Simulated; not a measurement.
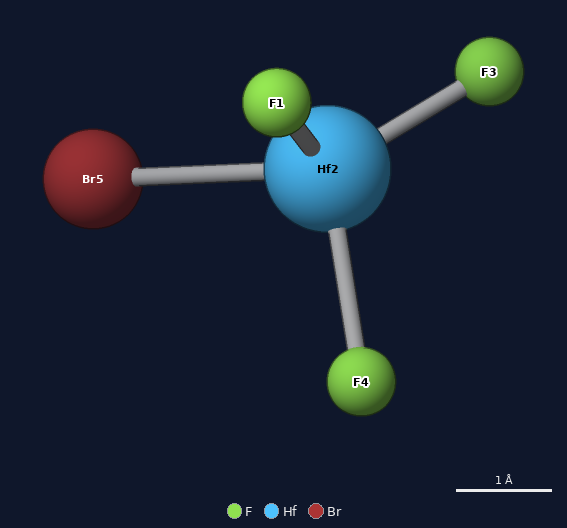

HfBrF3 (coarse preliminary run), before the relaxation. Style: ball-and-stick. Shown at a tilt.

The start comes from a force field.

Computed with RKS PBE-D4/def2-SVP.

Input file:
```yaml
crystal:
  periodic: [false, false, false]
  atoms:
    - {symbol: F, position_ang: [-0.868600, -0.369300, 1.771200]}
    - {symbol: Hf, position_ang: [0.227900, -0.108200, 0.021800]}
    - {symbol: F, position_ang: [2.054800, -1.043600, 0.295200]}
    - {symbol: F, position_ang: [-1.176400, -1.180400, -1.484500]}
    - {symbol: Br, position_ang: [-0.187900, 2.627900, -0.645200]}
basis:
  gaussian: {orbitals: def2-SVP}
hamiltonian: {xc: pbe, dispersion: d4}
relax: {f_tol: 0.03, max_steps: 200}
```

Run as
```bash
dft run in.yaml --threads 4 --pin off --events-out ev --progress --plain --max-ram 10444MiB
```

> Predict the outcome.

The atom that moves furthest after the best rigid fit is F3 (0.41 Å). Largest moves by element: F 0.41 Å, Br 0.38 Å, Hf 0.22 Å. Among the contacts that change: Hf2–F4 2.322 → 1.909 Å, Hf2–Br5 2.847 → 2.506 Å, F1–Hf2 2.081 → 1.909 Å, Hf2–F3 2.071 → 1.909 Å. Among the angles between lasting bonds that change: F3–Hf2–Br5 126.4° → 109.9°, F1–Hf2–F4 99.7° → 109.0°, F4–Hf2–Br5 101.7° → 109.9°. Over 5 geometry steps the energy falls by 2.799 eV. Largest force component: 3.1 eV/Å at the start, 0.0087 eV/Å at the end.

History of the run:

| step | E − E(0), eV | largest force component, eV/Å |
| --- | --- | --- |
| 0 | 0.0000 | 3.1406 |
| 1 | -2.0955 | 2.0825 |
| 2 | -2.6647 | 1.5983 |
| 3 | -2.7902 | 0.2742 |
| 4 | -2.7978 | 0.0911 |
| 5 | -2.7987 | 0.0087 |

Final geometry:

```xyz
5

F    -0.8423   -0.3751    1.7079
Hf    0.0095   -0.1225    0.0181
F     1.8014   -0.7732    0.1212
F    -0.9374   -1.1142   -1.3103
Br    0.0187    2.3113   -0.5784
```

The end point in the same view:

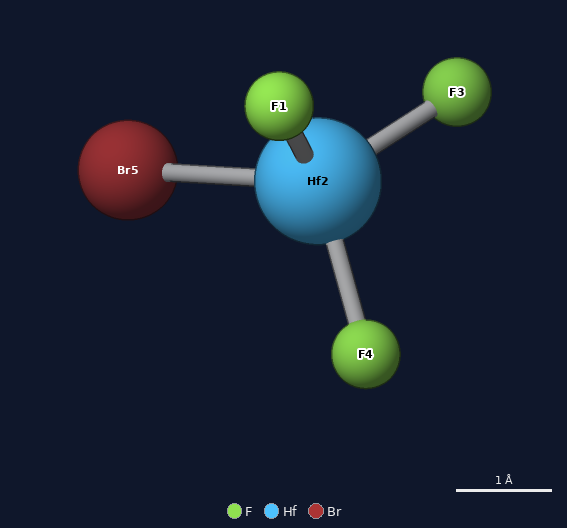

Cost: a run of the calculation behind this (5 atoms in its input) took 13 s on 4 threads of Arm Neoverse V1. The host was shared, and the program was a development build.
